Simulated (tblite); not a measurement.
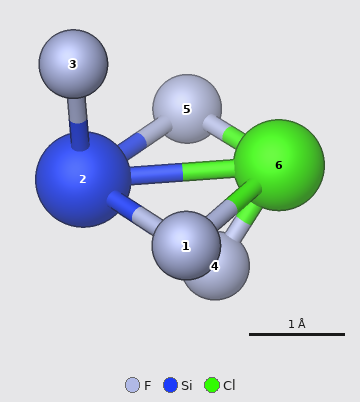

**Figure 1.** The structure as given in the input (ball-and-stick view, seen at a tilt; atoms are numbered from 1 in the order of the input).

# Geometry relaxation of SiClF$_{4}$ (charge −1)

- system: SiClF$_{4}$, charge −1
- method: GFN2-xTB geometry optimisation, gas phase (tblite 0.8.0)

Input file
```
{"job": {"xc": "GFN2-xTB", "basis": "xTB", "kind": "relax"}, "charge": -1, "multiplicity": 1}
F      0.019800    -1.250000    -0.151200
Si     0.522200     0.082800     0.763900
F      1.807700     0.108800    -0.305400
F     -1.055300    -0.384400     0.378800
F     -0.409000     1.279700     0.044400
Cl    -0.882300     0.165000    -0.752000
```

The first line tells a small driver script what to run in tblite; the rest is the geometry in Å.

Hardware: 1 CPU thread, shared host.

Launch command:
```bash
OMP_NUM_THREADS=1 python <driver script> task.json out
```

Output
```
step      E/eV     max force
  0    -674.16195   30.923
  1    -685.26269   13.707
  2    -689.55415    8.424
  3    -692.06076    5.689
  4    -693.69319    4.774
  5    -695.08058    5.441
  6    -696.33572    5.512
  7    -697.47873    4.991
  8    -698.13626    2.311
  9    -698.37500    1.746
 10    -698.68943    3.501
 11    -698.86808    1.435
 12    -699.02069    1.542
 13    -699.45846    1.701
 14    -699.76626    1.655
 15    -699.75750    2.669
 16    -699.89567    1.230
 17    -699.94636    1.108
 18    -700.08677    0.836
 19    -700.10252    0.701
 20    -700.11945    0.363
 21    -700.12762    0.305
 22    -700.13825    0.477
 23    -700.14666    0.461
 24    -700.15199    0.228
 25    -700.15375    0.124
 26    -700.15427    0.081
 27    -700.15456    0.068
 28    -700.15473    0.033
 29    -700.15480    0.020
 30    -700.15481    0.013
 31    -700.15483    0.012
 32    -700.15484    0.009
 33    -700.15484    0.008
 34    -700.15485    0.009
 35    -700.15486    0.014
 36    -700.15488    0.023
 37    -700.15494    0.042
 38    -700.15528    0.096
 39    -700.15438    0.222
 40    -700.15578    0.095
 41    -700.15746    0.078
 42    -700.15355    0.123
 43    -700.16394    0.148
 44    -700.12579    0.853
 45    -700.16676    0.081
 46    -700.16850    0.071
 47    -700.16354    0.338
 48    -700.17230    0.075
 49    -700.17376    0.089
 50    -700.17458    0.136
 51    -700.17568    0.080
 52    -700.17610    0.060
 53    -700.17662    0.025
 54    -700.17667    0.024
 55    -700.17682    0.019
 56    -700.17683    0.011
 57    -700.17683    0.002
```

Trajectory as extended XYZ (Å, eV, eV/Å), 12 frames, from step=0 to step=57
```
6
Properties=species:S:1:pos:R:3:forces:R:3 step=0 energy=-674.16195
F     0.0198   -1.2500   -0.1512   19.5070 -17.3570  -4.7800
Si    0.5222    0.0828    0.7639    4.3560  -1.7930   3.6770
F     1.8077    0.1088   -0.3054    0.9270   0.8270  -0.4340
F    -1.0553   -0.3844    0.3788  -20.6890   4.9310  22.4470
F    -0.4090    1.2797    0.0444    4.7920  11.6200   7.0870
Cl   -0.8823    0.1650   -0.7520   -8.8920   1.7720 -27.9970
6
Properties=species:S:1:pos:R:3:forces:R:3 step=5 energy=-695.08058
F     0.3948   -1.5023   -0.0076    0.9570  -0.4130   0.7290
Si    0.5349   -0.0405    0.6936   -4.0760   1.3620  -3.3370
F     1.8615    0.2059   -0.2731   -0.2440   0.3350   1.1840
F    -1.3511   -0.3457    0.7424    2.1340   0.4910   1.7620
F    -0.0804    1.6512    0.4231    1.5620  -1.9020   0.9590
Cl   -1.3565    0.0335   -1.5999   -0.3330   0.1260  -1.2980
6
Properties=species:S:1:pos:R:3:forces:R:3 step=10 energy=-698.68943
F     0.5723   -1.5300    0.1922   -0.2730  -0.8420   0.1390
Si    0.2243    0.0376    0.2510   -1.7790  -2.4850  -1.7080
F     1.7349    0.2664   -0.1244    2.0450   0.4730  -0.8070
F    -1.1520   -0.2586    0.9965   -0.5810  -0.2970   0.6320
F     0.1650    1.5160    0.6881   -0.4070   3.0080   0.8720
Cl   -1.5414   -0.0295   -2.0250    0.9960   0.1430   0.8710
6
Properties=species:S:1:pos:R:3:forces:R:3 step=15 energy=-699.75750
F     0.4155   -1.5813    0.1736    0.7000  -0.6420  -0.4340
Si    0.0922   -0.0047   -0.0344    0.8000   1.0990   2.2970
F     1.7720    0.2754   -0.2412   -1.3680  -0.1570  -0.1730
F    -1.1314   -0.2877    1.0371   -0.5010  -0.2740   0.6430
F    -0.0268    1.5532    0.6247    0.6580  -0.2120  -0.7670
Cl   -1.1184    0.0471   -1.5813   -0.2880   0.1860  -1.5670
6
Properties=species:S:1:pos:R:3:forces:R:3 step=20 energy=-700.11945
F     0.4654   -1.5980    0.1455   -0.1260  -0.0260   0.0400
Si    0.0580    0.0045    0.0723    0.0500  -0.1620   0.1180
F     1.6367    0.2717   -0.2803    0.2720   0.0020  -0.2410
F    -1.1602   -0.3177    1.1228    0.0130   0.0650   0.2460
F     0.0433    1.5771    0.5696   -0.2860   0.0410   0.1090
Cl   -1.0401    0.0644   -1.6514    0.0760   0.0800  -0.2730
6
Properties=species:S:1:pos:R:3:forces:R:3 step=25 energy=-700.15375
F     0.4391   -1.6062    0.1568   -0.0470  -0.0170   0.0390
Si    0.0510   -0.0056    0.0856    0.0150   0.0200  -0.0090
F     1.6250    0.2680   -0.3380   -0.0890   0.0030   0.0280
F    -1.1349   -0.3092    1.1954    0.0990  -0.0370  -0.0650
F    -0.0076    1.5664    0.5777    0.0140   0.0340   0.0070
Cl   -0.9695    0.0886   -1.6992    0.0080  -0.0020  -0.0010
6
Properties=species:S:1:pos:R:3:forces:R:3 step=31 energy=-700.15483
F     0.4335   -1.6086    0.1604   -0.0040   0.0050  -0.0040
Si    0.0506   -0.0046    0.0846    0.0020   0.0090  -0.0020
F     1.6195    0.2689   -0.3378   -0.0010   0.0000   0.0080
F    -1.1262   -0.3135    1.1952    0.0030  -0.0040   0.0060
F    -0.0084    1.5699    0.5782    0.0010  -0.0090  -0.0080
Cl   -0.9659    0.0898   -1.7021   -0.0010  -0.0010   0.0000
6
Properties=species:S:1:pos:R:3:forces:R:3 step=36 energy=-700.15488
F     0.4313   -1.6077    0.1579    0.0040  -0.0180  -0.0090
Si    0.0502   -0.0039    0.0840    0.0010  -0.0100   0.0040
F     1.6200    0.2689   -0.3340    0.0110   0.0000   0.0000
F    -1.1233   -0.3144    1.1979   -0.0030   0.0070   0.0060
F    -0.0091    1.5698    0.5752   -0.0100   0.0210   0.0020
Cl   -0.9661    0.0894   -1.7026   -0.0030   0.0010  -0.0030
6
Properties=species:S:1:pos:R:3:forces:R:3 step=41 energy=-700.15746
F     0.3970   -1.6151    0.0974    0.0210  -0.0660  -0.0190
Si    0.0477   -0.0018    0.0813    0.0070  -0.0430   0.0100
F     1.6330    0.2626   -0.2619    0.0360  -0.0030   0.0020
F    -1.0673   -0.3138    1.2487   -0.0120   0.0230   0.0190
F    -0.0417    1.5856    0.5214   -0.0350   0.0700  -0.0010
Cl   -0.9656    0.0845   -1.7085   -0.0160   0.0190  -0.0100
6
Properties=species:S:1:pos:R:3:forces:R:3 step=46 energy=-700.16850
F     0.3328   -1.6292   -0.0228    0.0230   0.0230   0.0410
Si    0.0424   -0.0003    0.0734    0.0150  -0.0410   0.0010
F     1.6516    0.2476   -0.1087   -0.0400  -0.0320   0.0390
F    -0.9437   -0.3045    1.3461    0.0570   0.0010  -0.0240
F    -0.1077    1.6131    0.4166   -0.0250  -0.0140  -0.0370
Cl   -0.9722    0.0754   -1.7262   -0.0300   0.0620  -0.0190
6
Properties=species:S:1:pos:R:3:forces:R:3 step=51 energy=-700.17568
F     0.2902   -1.6335   -0.0969    0.0240   0.0350   0.0500
Si    0.0356   -0.0022    0.0602   -0.0170   0.0320  -0.0170
F     1.6492    0.2306    0.0142   -0.0230  -0.0230   0.0130
F    -0.8280   -0.2946    1.4126    0.0160  -0.0340  -0.0070
F    -0.1586    1.6229    0.3401    0.0070  -0.0610  -0.0520
Cl   -0.9854    0.0787   -1.7519   -0.0080   0.0510   0.0140
6
Properties=species:S:1:pos:R:3:forces:R:3 step=57 energy=-700.17683
F     0.2931   -1.6318   -0.1006    0.0000  -0.0010   0.0010
Si    0.0348   -0.0025    0.0564    0.0000  -0.0020   0.0010
F     1.6490    0.2254    0.0362   -0.0010   0.0010   0.0000
F    -0.8157   -0.2977    1.4157    0.0010   0.0010  -0.0010
F    -0.1615    1.6215    0.3211    0.0000  -0.0010   0.0000
Cl   -0.9966    0.0872   -1.7504    0.0000   0.0010  -0.0010
```

Results in brief

| quantity | value |
| --- | --- |
| outcome | converged |
| total energy | −700.1768 eV |
| peak memory | 0.17 GiB |

The GFN2-xTB geometry optimisation behind this (6 atoms in its input) took 0.31 s of wall time on one thread of Arm Neoverse V1. The machine was shared with other jobs.
